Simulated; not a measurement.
# Glassy 71SiO₂-7B₂O₃-11Na₂O-11K₂O (mol %): density of states

Glassy 71SiO₂-7B₂O₃-11Na₂O-11K₂O (mol %). The cell has 88 atoms. It was melted and quenched with a classical force field, then relaxed with the functional used here. A PBE calculation by the program (a plane-wave cutoff of 420 eV and the Γ point alone). The curves show what each element contributes.

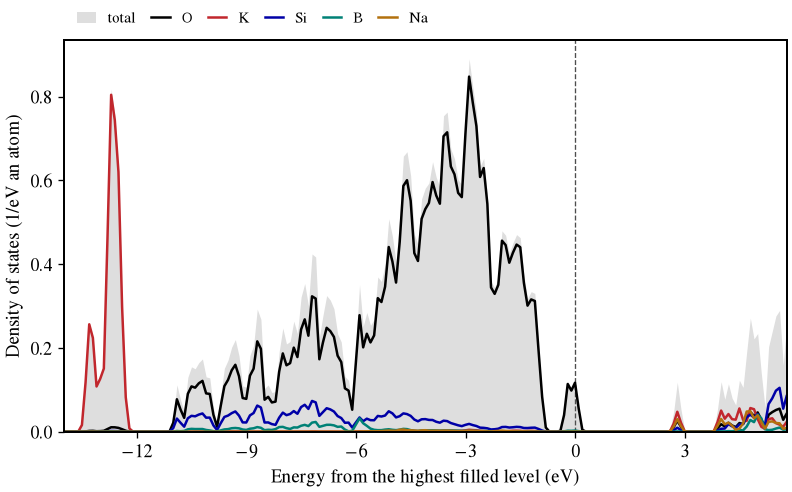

Filled and empty levels are 2.8 eV apart. Only the Γ point was run; other k-points may narrow this a little. The uppermost 1.5 eV of filled states are almost all O p. The coloured curves come from projections on atomic orbitals, which miss part of the empty states. From −13.5 to −12.2 eV lie the K p states, 6 electrons an atom. The lone peak at 2.8 eV is a single level: the Γ point catches only the bottom of that band, and more k-points would fill the empty stretch above it. PBE as a rule gives too small a gap. Another cell of the same composition would give somewhat different levels, above all at the edges of the gap, where single levels can stand apart from the rest.

Measured cost: 10 s on 4 threads of Intel Xeon Platinum 8488C (Sapphire Rapids), shared host (SCF and DOS, PBE, K3Na3Si10B2O26, 88 atoms, k-mesh 1×1×1, cutoff 420 eV).
